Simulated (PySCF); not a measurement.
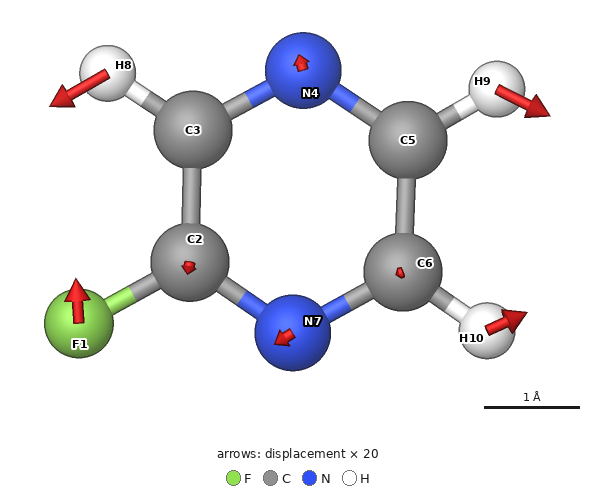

This is a relaxation of C₄H₃FN₂. The starting structure is drawn; red arrows show the displacements, 20 times their true length. The two geometries are superimposed by the best rigid fit.

A ball-and-stick model, seen face on.

The start comes from GFN2-xTB.

Computed with PBE0-D3(BJ)/def2-SVP geometry optimisation, gas phase (PySCF 2.14.0, density-fitted response routines). 

### Atoms of which element are displaced furthest, and by how much?

Hydrogen: up to 0.036 Å, against 0.024 Å for fluorine.

### What did the optimiser do to the structure, and how much energy did it gain?

The energy falls by 0.031 eV in 7 geometry steps. The largest force component goes from 0.85 to 0.0049 eV/Å. The atom that moves furthest after the best rigid fit is H8 (0.036 Å). By element the largest moves are H 0.036 Å, F 0.024 Å, N 0.012 Å, C 0.007 Å. Near-neighbour distances that change, for instance: C3–H8 1.080 → 1.095 Å, C6–H10 1.080 → 1.095 Å, F1–C2 1.335 → 1.320 Å, C2–C3 1.393 → 1.400 Å.

Time and hardware: the PBE0-D3(BJ)/def2-SVP geometry optimisation behind this (10 atoms in its input) took 30 s of wall time on one thread (processor not recorded).
